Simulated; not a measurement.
# States layer by layer in S/Pt(111)

The density of states of S/Pt(111), projected onto the atoms of each layer (PBE, 6 × 6 k-points in the plane). Symbols along the top name the layers, the dashed line is the Fermi level. The brightest or darkest 1 % of values share one colour.

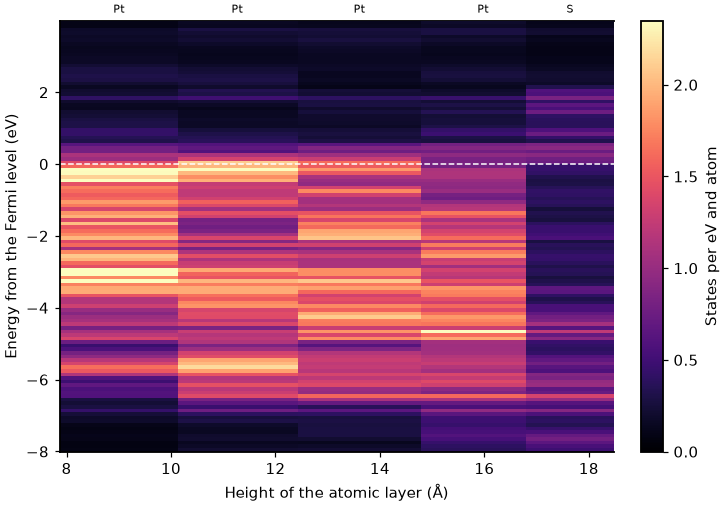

Within 1 eV of the Fermi level the Pt layer at 9.0 Å has the most states, 1.31 per eV and atom, and the S layer at 17.6 Å the fewest, 0.54. There is one S atom to 13.3 Å² of surface. S sits on the upper face alone, in fcc hollows; whether it would rather sit elsewhere isn't told here. The lower face is bare. Spin–orbit coupling is left out.

Values given without a source come from calculations.

Measured cost: 6.5 min on 4 threads of Arm Neoverse V1, shared host (relaxation of atoms and DOS, PBE, Pt8S, 18 atoms, k-mesh 6×6×1, cutoff 420 eV).
